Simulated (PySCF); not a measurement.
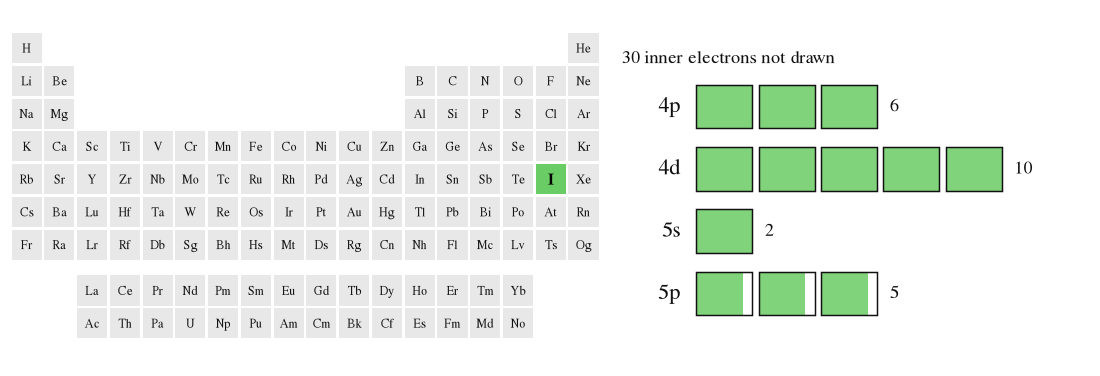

Fig. 1: Left, the place of iodine in the periodic table; right, the outer shells of the nominal configuration: a box for each of the 2l + 1 orbitals, shaded by the share of the shell that is filled, with the electron count at the right.

I: atomic calculation

- system: I, configuration 1s2 2s2 2p6 3s2 3p6 3d10 4s2 4p6 4d10 5s2 5p5, multiplicity 2.
- method: unrestricted HF, def2-SVP with ECP28, scalar-relativistic core potential (PySCF)

**The input**
```python
from pyscf import gto, scf, dft, mp, cc
import basis_set_exchange as bse
txt = bse.get_basis("def2-SVP", elements=["I"], fmt="nwchem", header=False)
cut = txt.index("\nECP")
mol = gto.M(atom="I 0 0 0", charge=0, spin=1, symmetry="D2h",
            basis=gto.basis.parse(txt[:cut]),
            ecp={"I": gto.basis.parse_ecp(txt[cut:])})
mf = scf.UHF(mol)
mf.irrep_nelec = {'Ag': (4, 4), 'B1g': (1, 1), 'B2g': (1, 1), 'B3g': (1, 1), 'B1u': (2, 2), 'B2u': (2, 2), 'B3u': (2, 1)}
mf.kernel()
```

The script is an equivalent of what the driver set up; the driver computed the properties (radii, ⟨L²⟩, response) afterwards. It also set what the script leaves out: max_cycle = 3, guess = minao. It held the occupations shell by shell, which the script's counts by irreducible representation don't always enforce.

Launched within a batch (the task file carries these settings):
```bash
OMP_NUM_THREADS=1 python <driver script> TASK.json OUT
```

**The program's output (extracts)**
```
damping factor = 0
level_shift factor = 0
DIIS = <class 'pyscf.scf.diis.CDIIS'>
diis_start_cycle = 1
diis_space = 10
diis_damp = 0
SCF conv_tol = 1e-09
SCF conv_tol_grad = None
number electrons alpha = 13  beta = 12
irrep_nelec {'Ag': (4, 4), 'B1g': (1, 1), 'B2g': (1, 1), 'B3g': (1, 1), 'B1u': (2, 2), 'B2u': (2, 2), 'B3u': (2, 1)}
alpha HOMO (B1u) = -1.22088289143116  LUMO (Ag) = -0.254056277095341

WARN: HOMO -1.22088289143116 >= LUMO -1.22088289143116

cycle= 1 E= -296.029222300689  delta_E= -31.4  |g|= 1.33  |ddm|= 5.14
alpha HOMO (B1u) = -0.2103778994439  LUMO (Ag) = 0.526690210585111
  HOMO = -0.186445812071  LUMO = 0.0986808954445  gap/eV = 7.75869
cycle= 2 E= -296.617769250741  delta_E= -0.589  |g|= 0.388  |ddm|= 2.56
alpha HOMO (B2u) = -0.387395008263382  LUMO (Ag) = 0.399214605585978
  HOMO = -0.364962559381  LUMO = -0.0436697264629  gap/eV = 8.74282
cycle= 3 E= -296.649482375959  delta_E= -0.0317  |g|= 0.0126  |ddm|= 0.335
SCF not converged.
SCF energy = -296.649482375959 after 3 cycles  <S^2> = 0.75471357  2S+1 = 2.004708
```

**What the run reported**

```tsv
quantity	value
outcome	not converged
total energy (valence electrons, under a core potential)	−296.649482 hartree
⟨S²⟩	0.755
⟨L²⟩	2.01
SCF iterations	3
hardware	1 thread of Arm Neoverse N1, 40 GiB of memory available, shared host
```

**Diagnosis**

The input is odd on purpose: too few SCF iterations. The run did not meet its convergence test in 3 iterations, so its last values are not results.

Time and hardware: the PySCF run behind this lasted 0.13 s of wall time on one thread of Arm Neoverse N1. The machine was shared, so the time is rough. Work shared with other runs, such as the integrals, isn't counted.
